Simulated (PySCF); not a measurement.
# C5H5F: core binding energies at several levels of theory, part 3 of 4

PySCF 2.14.0. Atoms count from 0. Earlier steps stand in the parts before.

## 7. Core-electron binding energies: HF, X2C

Job settings and geometry (Å):

```
{"job": {"kind": "xps", "xc": "HF"}, "charge": 0, "multiplicity": 1}
F      0.775809     1.614902    -0.963784
C      0.224408     0.627480    -0.239502
C     -1.238356     0.533682     0.133043
C     -1.253287    -0.790273    -0.102613
C      0.197491    -0.837247    -0.550274
C      1.072250    -0.302437     0.579645
H     -1.923999     1.228416     0.624196
H     -1.960918    -1.584286     0.150401
H      0.611125    -1.326380    -1.433923
H      2.143448    -0.247539     0.353552
H      0.821637    -0.524513     1.622578
```

With the program's defaults for keys left out, this is: delta-SCF UKS HF, pcX-2 on the ionised atom, pcseg-1 elsewhere, spin-free X2C.

Standard output:

```text
ground state, core basis on atom 0 (F), 140 functions
  cycle   1  E = -291.60062248  |g| = 6.03e-01
  cycle   2  E = -291.67978593  |g| = 3.45e-01
  cycle   3  E = -291.70022586  |g| = 7.34e-02
  cycle   4  E = -291.70193219  |g| = 1.32e-02
  cycle   5  E = -291.70199184  |g| = 4.12e-03
  cycle   6  E = -291.70199870  |g| = 1.29e-03
  cycle   7  E = -291.70199970  |g| = 4.00e-04
  E(ground) = -291.70199970 Eh
hole in F 1s of atom 0
  cycle   1  E = -265.38247156  |g| = 2.56e+00
  cycle   2  E = -266.04352840  |g| = 1.18e+00
  cycle   3  E = -266.27627543  |g| = 9.33e-02
  cycle   4  E = -266.27874479  |g| = 2.81e-02
  cycle   5  E = -266.27912384  |g| = 1.21e-02
  cycle   6  E = -266.27922987  |g| = 4.14e-03
  cycle   7  E = -266.27924261  |g| = 1.49e-03
  cycle   8  E = -266.27924472  |g| = 5.56e-04
  cycle   9  E = -266.27924527  |g| = 2.67e-04
  E(ion) = -266.27924527 Eh   <S^2> = 0.7617   hole on atom = 1.000   binding energy = 691.788 eV
ground state, core basis on atom 1 (C), 140 functions
  cycle   1  E = -291.65756576  |g| = 6.41e-02
  cycle   2  E = -291.65801874  |g| = 3.75e-02
  cycle   3  E = -291.65823868  |g| = 4.11e-03
  cycle   4  E = -291.65824406  |g| = 8.33e-04
  cycle   5  E = -291.65824443  |g| = 3.53e-04
  E(ground) = -291.65824443 Eh
hole in C 1s of atom 1
  cycle   1  E = -280.32801834  |g| = 1.51e+00
  cycle   2  E = -280.59774988  |g| = 9.50e-01
  cycle   3  E = -280.88247716  |g| = 1.57e-01
  cycle   4  E = -280.89251720  |g| = 4.47e-02
  cycle   5  E = -280.89367606  |g| = 2.08e-02
  cycle   6  E = -280.89437226  |g| = 1.30e-02
  cycle   7  E = -280.89489877  |g| = 6.70e-03
  cycle   8  E = -280.89505846  |g| = 3.87e-03
  cycle   9  E = -280.89511997  |g| = 3.35e-03
  cycle  10  E = -280.89515871  |g| = 3.39e-03
[... 30 cycles left out ...]
  cycle  41  E = -280.89456900  |g| = 7.79e-04
  cycle  42  E = -280.89449082  |g| = 8.90e-04
  cycle  43  E = -280.89446681  |g| = 1.11e-03
  cycle  44  E = -280.89446207  |g| = 1.15e-03
  cycle  45  E = -280.89446873  |g| = 1.10e-03
  cycle  46  E = -280.89446467  |g| = 1.13e-03
  cycle  47  E = -280.89445610  |g| = 1.22e-03
  cycle  48  E = -280.89445528  |g| = 1.22e-03
  cycle  49  E = -280.89446663  |g| = 1.12e-03
  cycle  50  E = -280.89446032  |g| = 1.18e-03
hole again with damping 0.5
  cycle   1  E = -280.32801834  |g| = 1.51e+00
  cycle   2  E = -280.59774988  |g| = 9.50e-01
  cycle   3  E = -280.88765783  |g| = 1.08e-01
  cycle   4  E = -280.89154231  |g| = 4.91e-02
  cycle   5  E = -280.89260288  |g| = 3.32e-02
  cycle   6  E = -280.89371147  |g| = 1.95e-02
  cycle   7  E = -280.89438151  |g| = 1.33e-02
  cycle   8  E = -280.89488404  |g| = 6.96e-03
  cycle   9  E = -280.89507271  |g| = 3.72e-03
  cycle  10  E = -280.89512541  |g| = 3.40e-03
[... 60 cycles left out ...]
  cycle  71  E = -280.89454061  |g| = 7.17e-04
  cycle  72  E = -280.89458385  |g| = 9.20e-04
  cycle  73  E = -280.89453835  |g| = 7.19e-04
  cycle  74  E = -280.89450632  |g| = 8.12e-04
  cycle  75  E = -280.89450278  |g| = 8.39e-04
  cycle  76  E = -280.89457895  |g| = 8.97e-04
  cycle  77  E = -280.89450675  |g| = 8.39e-04
  cycle  78  E = -280.89451556  |g| = 7.91e-04
  cycle  79  E = -280.89447527  |g| = 1.07e-03
  cycle  80  E = -280.89447341  |g| = 1.08e-03
hole again, all orbitals by overlap
  cycle   1  E = -280.32801834  |g| = 1.51e+00
  cycle   2  E = -280.59774988  |g| = 9.50e-01
  cycle   3  E = -280.88765783  |g| = 1.08e-01
  cycle   4  E = -280.89154231  |g| = 4.91e-02
  cycle   5  E = -280.89260288  |g| = 3.32e-02
  cycle   6  E = -280.89371147  |g| = 1.95e-02
  cycle   7  E = -280.89438151  |g| = 1.33e-02
  cycle   8  E = -280.89488404  |g| = 6.96e-03
  cycle   9  E = -280.89507271  |g| = 3.72e-03
  cycle  10  E = -280.89512541  |g| = 3.40e-03
[... 60 cycles left out ...]
  cycle  71  E = -280.89454061  |g| = 7.17e-04
  cycle  72  E = -280.89458385  |g| = 9.20e-04
  cycle  73  E = -280.89453835  |g| = 7.19e-04
  cycle  74  E = -280.89450632  |g| = 8.12e-04
  cycle  75  E = -280.89450278  |g| = 8.39e-04
  cycle  76  E = -280.89457895  |g| = 8.97e-04
  cycle  77  E = -280.89450675  |g| = 8.39e-04
  cycle  78  E = -280.89451556  |g| = 7.91e-04
  cycle  79  E = -280.89447527  |g| = 1.07e-03
  cycle  80  E = -280.89447341  |g| = 1.08e-03
  E(ion) = -280.89447341 Eh   <S^2> = 0.8826   hole on atom = 1.000   binding energy = 292.897 eV
ground state, core basis on atom 2 (C), 140 functions
  cycle   1  E = -291.65110478  |g| = 3.19e-02
  cycle   2  E = -291.65126157  |g| = 7.88e-03
  cycle   3  E = -291.65127843  |g| = 3.49e-03
  cycle   4  E = -291.65128181  |g| = 7.19e-04
  cycle   5  E = -291.65128211  |g| = 2.99e-04
  E(ground) = -291.65128211 Eh
hole in C 1s of atom 2
  cycle   1  E = -280.39678964  |g| = 1.50e+00
  cycle   2  E = -280.68395723  |g| = 9.19e-01
  cycle   3  E = -280.96362696  |g| = 1.38e-01
  cycle   4  E = -280.97329430  |g| = 4.27e-02
  cycle   5  E = -280.97485734  |g| = 2.39e-02
  cycle   6  E = -280.97639649  |g| = 1.63e-02
  cycle   7  E = -280.97753158  |g| = 1.25e-02
  cycle   8  E = -280.97829522  |g| = 1.01e-02
  cycle   9  E = -280.97915291  |g| = 6.28e-03
  cycle  10  E = -280.97955254  |g| = 3.05e-03
  cycle  11  E = -280.97960267  |g| = 1.17e-03
  cycle  12  E = -280.97960773  |g| = 3.95e-04
  E(ion) = -280.97960773 Eh   <S^2> = 0.9867   hole on atom = 1.000   binding energy = 290.391 eV
ground state, core basis on atom 3 (C), 140 functions
  cycle   1  E = -291.65053275  |g| = 2.94e-02
  cycle   2  E = -291.65063844  |g| = 8.33e-03
  cycle   3  E = -291.65065216  |g| = 4.53e-03
  cycle   4  E = -291.65065702  |g| = 3.80e-04
  E(ground) = -291.65065702 Eh
hole in C 1s of atom 3
  cycle   1  E = -280.39108745  |g| = 1.50e+00
  cycle   2  E = -280.67012941  |g| = 9.32e-01
  cycle   3  E = -280.95881551  |g| = 1.39e-01
  cycle   4  E = -280.96888593  |g| = 4.35e-02
  cycle   5  E = -280.97057577  |g| = 2.52e-02
  cycle   6  E = -280.97228747  |g| = 1.85e-02
  cycle   7  E = -280.97373044  |g| = 1.50e-02
  cycle   8  E = -280.97483540  |g| = 1.28e-02
  cycle   9  E = -280.97636443  |g| = 8.42e-03
  cycle  10  E = -280.97712083  |g| = 3.78e-03
  cycle  11  E = -280.97718174  |g| = 1.63e-03
  cycle  12  E = -280.97719546  |g| = 6.53e-04
  cycle  13  E = -280.97719612  |g| = 2.58e-04
  E(ion) = -280.97719612 Eh   <S^2> = 1.0688   hole on atom = 1.000   binding energy = 290.440 eV
ground state, core basis on atom 4 (C), 140 functions
  cycle   1  E = -291.65235706  |g| = 3.22e-02
  cycle   2  E = -291.65250517  |g| = 6.20e-03
  cycle   3  E = -291.65251593  |g| = 3.13e-03
  cycle   4  E = -291.65251839  |g| = 5.34e-04
  cycle   5  E = -291.65251858  |g| = 2.77e-04
  E(ground) = -291.65251858 Eh
hole in C 1s of atom 4
  cycle   1  E = -280.40012568  |g| = 1.51e+00
  cycle   2  E = -280.69737813  |g| = 8.91e-01
  cycle   3  E = -280.95914484  |g| = 1.33e-01
  cycle   4  E = -280.96679435  |g| = 3.39e-02
  cycle   5  E = -280.96760906  |g| = 1.84e-02
  cycle   6  E = -280.96816893  |g| = 1.12e-02
  cycle   7  E = -280.96856022  |g| = 5.36e-03
  cycle   8  E = -280.96866070  |g| = 3.53e-03
  cycle   9  E = -280.96870935  |g| = 3.25e-03
  cycle  10  E = -280.96873728  |g| = 3.29e-03
[... 23 cycles left out ...]
  cycle  34  E = -280.96814147  |g| = 6.95e-04
  cycle  35  E = -280.96819142  |g| = 5.78e-04
  cycle  36  E = -280.96819448  |g| = 5.97e-04
  cycle  37  E = -280.96820472  |g| = 6.68e-04
  cycle  38  E = -280.96819047  |g| = 5.65e-04
  cycle  39  E = -280.96818941  |g| = 5.58e-04
  cycle  40  E = -280.96818657  |g| = 5.37e-04
  cycle  41  E = -280.96820119  |g| = 6.42e-04
  cycle  42  E = -280.96818056  |g| = 5.11e-04
  cycle  43  E = -280.96817222  |g| = 4.96e-04
  E(ion) = -280.96817222 Eh   <S^2> = 0.8442   hole on atom = 1.000   binding energy = 290.736 eV
ground state, core basis on atom 5 (C), 140 functions
  cycle   1  E = -291.64887564  |g| = 3.00e-02
  cycle   2  E = -291.64900573  |g| = 7.75e-03
  cycle   3  E = -291.64901940  |g| = 3.74e-03
  cycle   4  E = -291.64902299  |g| = 5.97e-04
  cycle   5  E = -291.64902315  |g| = 2.46e-04
  E(ground) = -291.64902315 Eh
hole in C 1s of atom 5
  cycle   1  E = -280.39082981  |g| = 1.50e+00
  cycle   2  E = -280.71232985  |g| = 8.45e-01
  cycle   3  E = -280.94685551  |g| = 1.21e-01
  cycle   4  E = -280.95326625  |g| = 2.89e-02
  cycle   5  E = -280.95397623  |g| = 1.76e-02
  cycle   6  E = -280.95451935  |g| = 1.05e-02
  cycle   7  E = -280.95481148  |g| = 4.89e-03
  cycle   8  E = -280.95487591  |g| = 2.01e-03
  cycle   9  E = -280.95488641  |g| = 9.35e-04
  cycle  10  E = -280.95488927  |g| = 7.84e-04
  cycle  11  E = -280.95489148  |g| = 7.77e-04
  cycle  12  E = -280.95489222  |g| = 7.84e-04
  cycle  13  E = -280.95488782  |g| = 7.28e-04
  cycle  14  E = -280.95487508  |g| = 4.61e-04
  E(ion) = -280.95487508 Eh   <S^2> = 0.7980   hole on atom = 1.000   binding energy = 291.003 eV
```

Wall time 63 s (1 thread of Arm Neoverse V1, shared host); peak memory 0.53 GiB.

**What went wrong.** The run did not converge. Numbers from the part that failed are no properties of the molecule.

## 8. Core holes by ΔSCF: SCAN, X2C

Same as in step 7 but for these lines:

```diff
@@ -1,2 +1,2 @@
-{"job": {"kind": "xps", "xc": "HF"}, "charge": 0, "multiplicity": 1}
+{"job": {"kind": "xps", "basis": "pcX-1"}, "charge": 0, "multiplicity": 1}
 F      0.775809     1.614902    -0.963784
```

Level: delta-SCF UKS SCAN, pcX-1 on the ionised atom, pcseg-1 elsewhere, spin-free X2C.

Standard output:

```text
ground state, core basis on atom 0 (F), 119 functions
  cycle   1  E = -293.16848118  |g| = 5.74e-01
  cycle   2  E = -293.12491163  |g| = 7.96e-01
  cycle   3  E = -293.22690666  |g| = 9.45e-02
  cycle   4  E = -293.22833807  |g| = 4.07e-02
  cycle   5  E = -293.22865509  |g| = 1.78e-02
  cycle   6  E = -293.22873187  |g| = 5.98e-03
  cycle   7  E = -293.22873982  |g| = 1.49e-03
  cycle   8  E = -293.22874180  |g| = 3.93e-04
  E(ground) = -293.23741272 Eh
hole in F 1s of atom 0
  cycle   1  E = -266.88404324  |g| = 2.57e+00
  cycle   2  E = -266.21492166  |g| = 2.37e+00
  cycle   3  E = -267.40599050  |g| = 8.26e-01
  cycle   4  E = -267.63139338  |g| = 4.93e-01
  cycle   5  E = -267.73650904  |g| = 2.13e-01
  cycle   6  E = -267.76120390  |g| = 5.67e-02
  cycle   7  E = -267.76268344  |g| = 1.26e-02
  cycle   8  E = -267.76275602  |g| = 4.90e-03
  cycle   9  E = -267.76276823  |g| = 1.12e-03
  cycle  10  E = -267.76276869  |g| = 7.16e-04
  cycle  11  E = -267.76276981  |g| = 2.06e-04
  E(ion) = -267.77606542 Eh   <S^2> = 0.7566   hole on atom = 1.000   binding energy = 692.839 eV
ground state, core basis on atom 1 (C), 119 functions
  cycle   1  E = -293.23237791  |g| = 3.44e-02
  cycle   2  E = -293.23218360  |g| = 4.20e-02
  cycle   3  E = -293.23256684  |g| = 5.98e-03
  cycle   4  E = -293.23257229  |g| = 3.17e-03
  cycle   5  E = -293.23257509  |g| = 1.27e-03
  cycle   6  E = -293.23257549  |g| = 3.09e-04
  E(ground) = -293.23831997 Eh
hole in C 1s of atom 1
  cycle   1  E = -281.89801444  |g| = 1.52e+00
  cycle   2  E = -280.48246416  |g| = 2.30e+00
  cycle   3  E = -282.36585976  |g| = 4.66e-01
  cycle   4  E = -282.39517023  |g| = 3.44e-01
  cycle   5  E = -282.45491499  |g| = 1.31e-01
  cycle   6  E = -282.46334976  |g| = 3.11e-02
  cycle   7  E = -282.46385496  |g| = 8.05e-03
  cycle   8  E = -282.46389438  |g| = 5.77e-03
  cycle   9  E = -282.46391741  |g| = 2.28e-03
  cycle  10  E = -282.46392800  |g| = 1.77e-03
  cycle  11  E = -282.46393275  |g| = 1.21e-03
  cycle  12  E = -282.46394062  |g| = 9.62e-04
  cycle  13  E = -282.46394759  |g| = 8.28e-04
  cycle  14  E = -282.46395732  |g| = 6.25e-04
  cycle  15  E = -282.46396209  |g| = 3.54e-04
  E(ion) = -282.46968195 Eh   <S^2> = 0.7837   hole on atom = 1.000   binding energy = 293.030 eV
ground state, core basis on atom 2 (C), 119 functions
  cycle   1  E = -293.23214950  |g| = 4.58e-02
  cycle   2  E = -293.23099333  |g| = 8.05e-02
  cycle   3  E = -293.23253631  |g| = 1.60e-02
  cycle   4  E = -293.23259870  |g| = 5.95e-03
  cycle   5  E = -293.23260671  |g| = 1.22e-03
  cycle   6  E = -293.23260814  |g| = 3.23e-04
  E(ground) = -293.23940528 Eh
hole in C 1s of atom 2
  cycle   1  E = -281.97198032  |g| = 1.51e+00
  cycle   2  E = -280.95873194  |g| = 2.02e+00
  cycle   3  E = -282.43158568  |g| = 5.06e-01
  cycle   4  E = -282.51405990  |g| = 2.76e-01
  cycle   5  E = -282.54672072  |g| = 6.78e-02
  cycle   6  E = -282.54852898  |g| = 2.08e-02
  cycle   7  E = -282.54877209  |g| = 7.88e-03
  cycle   8  E = -282.54885435  |g| = 5.38e-03
  cycle   9  E = -282.54890434  |g| = 4.08e-03
  cycle  10  E = -282.54894971  |g| = 1.99e-03
  cycle  11  E = -282.54896283  |g| = 8.07e-04
  cycle  12  E = -282.54896448  |g| = 4.19e-04
  E(ion) = -282.55538046 Eh   <S^2> = 0.8169   hole on atom = 1.000   binding energy = 290.727 eV
ground state, core basis on atom 3 (C), 119 functions
  cycle   1  E = -293.23149601  |g| = 5.84e-02
  cycle   2  E = -293.22734788  |g| = 1.36e-01
  cycle   3  E = -293.23230093  |g| = 8.87e-03
  cycle   4  E = -293.23231654  |g| = 5.61e-03
  cycle   5  E = -293.23232453  |g| = 7.25e-04
  cycle   6  E = -293.23232365  |g| = 2.99e-04
  E(ground) = -293.23912770 Eh
hole in C 1s of atom 3
  cycle   1  E = -281.96714734  |g| = 1.51e+00
  cycle   2  E = -280.85654395  |g| = 2.05e+00
  cycle   3  E = -282.42409187  |g| = 5.05e-01
  cycle   4  E = -282.50104791  |g| = 2.99e-01
  cycle   5  E = -282.53996092  |g| = 1.01e-01
  cycle   6  E = -282.54399504  |g| = 4.16e-02
  cycle   7  E = -282.54495608  |g| = 9.49e-03
  cycle   8  E = -282.54507531  |g| = 7.04e-03
  cycle   9  E = -282.54516002  |g| = 4.76e-03
  cycle  10  E = -282.54524286  |g| = 3.21e-03
  cycle  11  E = -282.54525814  |g| = 1.84e-03
  cycle  12  E = -282.54526040  |g| = 9.19e-04
  cycle  13  E = -282.54526161  |g| = 3.77e-04
  E(ion) = -282.55221168 Eh   <S^2> = 0.8331   hole on atom = 1.000   binding energy = 290.806 eV
ground state, core basis on atom 4 (C), 119 functions
  cycle   1  E = -293.23209939  |g| = 4.66e-02
  cycle   2  E = -293.23081029  |g| = 8.15e-02
  cycle   3  E = -293.23251869  |g| = 1.70e-02
  cycle   4  E = -293.23258888  |g| = 5.85e-03
  cycle   5  E = -293.23259713  |g| = 1.09e-03
  cycle   6  E = -293.23259865  |g| = 3.80e-04
  E(ground) = -293.23946461 Eh
hole in C 1s of atom 4
  cycle   1  E = -281.96938671  |g| = 1.52e+00
  cycle   2  E = -280.94368757  |g| = 2.06e+00
  cycle   3  E = -282.43781277  |g| = 4.93e-01
  cycle   4  E = -282.47968075  |g| = 3.59e-01
  cycle   5  E = -282.53544524  |g| = 9.96e-02
  cycle   6  E = -282.53954161  |g| = 4.86e-02
  cycle   7  E = -282.54055514  |g| = 1.01e-02
  cycle   8  E = -282.54061294  |g| = 4.45e-03
  cycle   9  E = -282.54064038  |g| = 2.20e-03
  cycle  10  E = -282.54065531  |g| = 1.65e-03
  cycle  11  E = -282.54066615  |g| = 1.46e-03
  cycle  12  E = -282.54067833  |g| = 1.10e-03
  cycle  13  E = -282.54069372  |g| = 7.16e-04
  cycle  14  E = -282.54070141  |g| = 5.31e-04
  cycle  15  E = -282.54070134  |g| = 3.77e-04
  E(ion) = -282.54661391 Eh   <S^2> = 0.7823   hole on atom = 1.000   binding energy = 290.967 eV
ground state, core basis on atom 5 (C), 119 functions
  cycle   1  E = -293.23137295  |g| = 4.27e-02
  cycle   2  E = -293.23083327  |g| = 6.14e-02
  cycle   3  E = -293.23175882  |g| = 5.63e-03
  cycle   4  E = -293.23175932  |g| = 6.03e-03
  cycle   5  E = -293.23176639  |g| = 1.42e-03
  cycle   6  E = -293.23176834  |g| = 3.14e-04
  E(ground) = -293.23854070 Eh
hole in C 1s of atom 5
  cycle   1  E = -281.96555214  |g| = 1.51e+00
  cycle   2  E = -281.02172530  |g| = 1.99e+00
  cycle   3  E = -282.45587066  |g| = 4.38e-01
  cycle   4  E = -282.50722196  |g| = 2.72e-01
  cycle   5  E = -282.53031316  |g| = 8.38e-02
  cycle   6  E = -282.53260670  |g| = 3.55e-02
  cycle   7  E = -282.53321511  |g| = 1.35e-02
  cycle   8  E = -282.53330854  |g| = 4.47e-03
  cycle   9  E = -282.53332692  |g| = 1.57e-03
  cycle  10  E = -282.53333080  |g| = 9.36e-04
  cycle  11  E = -282.53333283  |g| = 6.46e-04
  cycle  12  E = -282.53333350  |g| = 5.16e-04
  cycle  13  E = -282.53333349  |g| = 5.05e-04
  cycle  14  E = -282.53333532  |g| = 5.05e-04
  cycle  15  E = -282.53333603  |g| = 5.05e-04
  cycle  16  E = -282.53333565  |g| = 5.05e-04
  cycle  17  E = -282.53333576  |g| = 5.05e-04
  cycle  18  E = -282.53333448  |g| = 5.04e-04
  cycle  19  E = -282.53332728  |g| = 5.39e-04
  cycle  20  E = -282.53332180  |g| = 6.12e-04
  cycle  21  E = -282.53327043  |g| = 4.15e-03
  cycle  22  E = -282.53331575  |g| = 9.00e-04
  cycle  23  E = -282.53330162  |g| = 1.70e-03
  cycle  24  E = -282.53328080  |g| = 3.07e-03
  cycle  25  E = -282.53325891  |g| = 4.37e-03
  cycle  26  E = -282.53324614  |g| = 5.14e-03
  cycle  27  E = -282.53324685  |g| = 5.14e-03
  cycle  28  E = -282.53324418  |g| = 5.32e-03
  cycle  29  E = -282.53326766  |g| = 4.04e-03
  cycle  30  E = -282.53331731  |g| = 1.23e-03
  cycle  31  E = -282.53332509  |g| = 1.12e-03
  cycle  32  E = -282.53332873  |g| = 1.03e-03
  cycle  33  E = -282.53333586  |g| = 1.25e-03
  cycle  34  E = -282.53334927  |g| = 2.01e-03
  cycle  35  E = -282.53334830  |g| = 1.70e-03
  cycle  36  E = -282.53334958  |g| = 1.47e-03
  cycle  37  E = -282.53335767  |g| = 1.95e-03
  cycle  38  E = -282.53335805  |g| = 1.93e-03
  cycle  39  E = -282.53335810  |g| = 2.76e-03
  cycle  40  E = -282.53333027  |g| = 8.17e-04
  cycle  41  E = -282.53333243  |g| = 1.82e-03
  cycle  42  E = -282.53335685  |g| = 1.42e-03
  cycle  43  E = -282.53337001  |g| = 6.04e-04
  cycle  44  E = -282.53336868  |g| = 4.45e-04
  E(ion) = -282.53930726 Eh   <S^2> = 0.7850   hole on atom = 1.000   binding energy = 291.141 eV
```

Wall time 42 s (1 thread of Arm Neoverse V1, shared host); peak memory 0.53 GiB.

The holes in one table. −ε is the ground-state orbital energy:

| hole | stands for | environment | ΔSCF (eV) | −ε (eV) | ⟨S²⟩ |
| --- | --- | --- | --- | --- | --- |
| F1s on F0 | F0 | fluorine on an sp3 carbon | 692.84 | 666.4 | 0.757 |
| C1s on C1 | C1 | three-membered-ring carbon bearing a halogen | 293.03 | 276.1 | 0.784 |
| C1s on C2 | C2 | alkene CH | 290.73 | 274.0 | 0.817 |
| C1s on C3 | C3 | alkene CH | 290.81 | 274.2 | 0.833 |
| C1s on C4 | C4 | three-membered-ring carbon | 290.97 | 274.1 | 0.782 |
| C1s on C5 | C5 | three-membered-ring carbon | 291.14 | 274.2 | 0.785 |

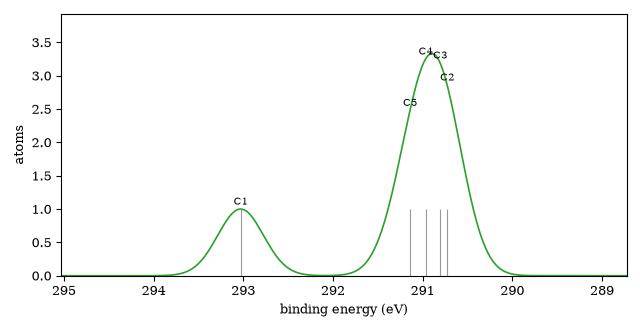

The C1s photoelectron lines, weighted by the number of atoms. Lines are broadened to a width of 0.60 eV (Gaussian).

(Continued in part 4 of 4.)
